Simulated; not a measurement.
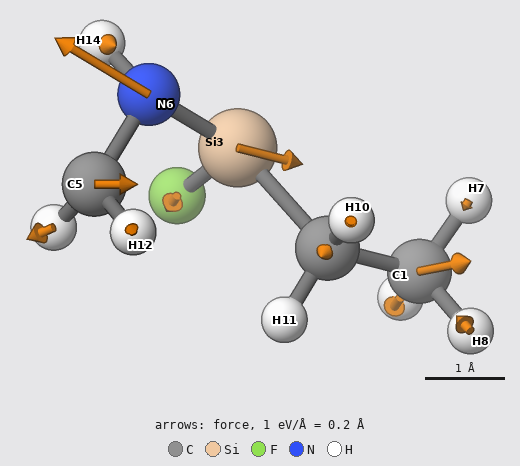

Starting geometry of C3H8FNSi with the computed forces as orange arrows. The picture is a ball-and-stick view, seen from a free direction.

The run was meant to prepare an end point of a later path (hydrogen shift) calculation, from a guessed geometry; whether the relaxed structure still is that end point isn't judged here.

Level of theory: RHF/6-31G.

The input:
```yaml
crystal:
  periodic: [false, false, false]
  atoms:
    - { symbol: C, position_ang: [-1.4861, -0.3807, -1.6181] }
    - { symbol: C, position_ang: [-0.5058, 0.3498, -0.7474] }
    - { symbol: Si, position_ang: [-0.1864, -0.5107, 0.8783] }
    - { symbol: F, position_ang: [0.6442, -1.9113, 0.6203] }
    - { symbol: C, position_ang: [1.7861, 0.6773, 1.4231] }
    - { symbol: "N", position_ang: [0.5854, 0.3157, 2.0776] }
    - { symbol: H, position_ang: [-2.479, -0.4054, -1.1243] }
    - { symbol: H, position_ang: [-1.6369, 0.2478, -2.563] }
    - { symbol: H, position_ang: [-1.2135, -1.3321, -1.8577] }
    - { symbol: H, position_ang: [-0.8398, 1.3745, -0.5128] }
    - { symbol: H, position_ang: [0.4269, 0.4379, -1.284] }
    - { symbol: H, position_ang: [1.7185, 1.4648, 0.6967] }
    - { symbol: H, position_ang: [2.4308, -0.075, 1.1365] }
    - { symbol: H, position_ang: [0.7427, -0.2818, 2.9036] }
basis:
  gaussian: { orbitals: "6-31G" }
hamiltonian:
  xc: hf
relax:
  f_tol: 0.02
  max_steps: 50
```

Run as
```bash
dft run input.yaml --threads 1 --pin off --max-ram 2048MiB --backend cpu --events-out ev --progress --plain --runs-dir out
```

Is this structure relaxed? If not, where do the atoms go?

Answer. It isn't relaxed: the largest force vector, on N6, is 7.42 eV/Å. The final displacements have little in common with the starting forces (cosine between the two patterns 0.03). After 25 accepted moves (28 points after the start) the energy has fallen by 4.075 eV. Largest force component: 6.2 eV/Å at the start, 0.01 eV/Å at the end. The line search rejected the trial steps at points 18, 20, 23 of the run, counted from 0. H12 moves most after the best rigid fit: 2.15 Å. By element the largest moves are H 2.15 Å, F 0.62 Å, C 0.57 Å, Si 0.49 Å, N 0.47 Å. Some distances before and after: Si3–C5 2.366 → 2.959 Å, Si3–N6 1.648 → 2.060 Å, C5–N6 1.414 → 1.266 Å, Si3–F4 1.649 → 1.745 Å. Bond angles that change, for instance: C2–Si3–N6 118.9° → 92.3°, Si3–N6–C5 100.9° → 124.0°, F4–Si3–N6 107.7° → 86.4°.

Timing: the run behind this (14 atoms in its input) took 68 s on one thread of Arm Neoverse V2. The host was shared, and the program was a development build.
